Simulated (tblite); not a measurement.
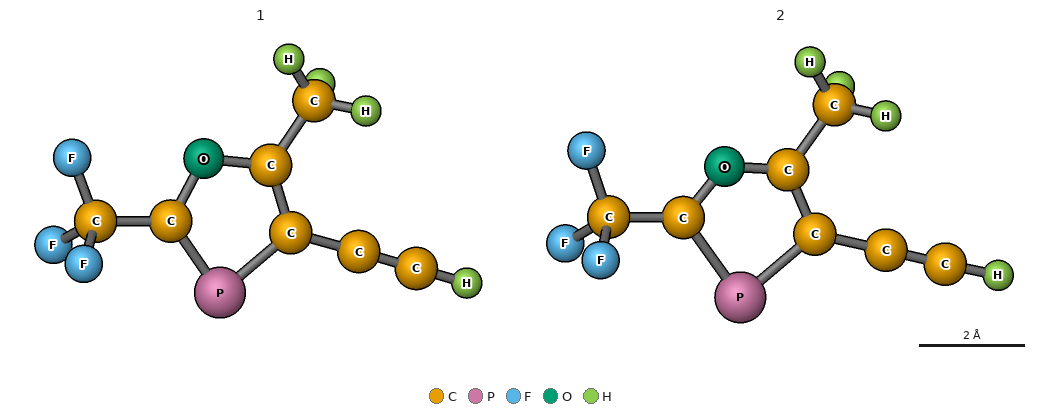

Two geometries of C₇H₄F₃OP, drawn at one scale. One is the start of a relaxation, the other its converged end. A ball-and-stick model, seen at a tilt.

All numbers below come from GFN2-xTB geometry optimisation, gas phase (tblite). 

**Which geometry has the lower energy?**

Structure 1 is the relaxed one. The atom that moves furthest after the best rigid fit is an H atom (0.26 Å). By element the largest moves are H 0.26 Å, F 0.20 Å, C 0.19 Å, O 0.16 Å, P 0.10 Å. Near-neighbour distances that change, for instance: C–P 1.941 → 1.716 Å, C–P 1.878 → 1.781 Å, C–O 1.255 → 1.349 Å, C–F 1.401 → 1.335 Å. Among the angles between lasting bonds that change: C–O–C 125.6° → 111.3°, P–C–O 103.8° → 116.5°, C–C–O 128.2° → 116.9°. After 45 geometry steps the energy has fallen by 150.4 kJ/mol.

Timing: the GFN2-xTB geometry optimisation behind this (16 atoms in its input) took 0.4 s of wall time on one thread of Arm Neoverse V1, with a peak memory of 0.18 GiB. The host was shared with other jobs.
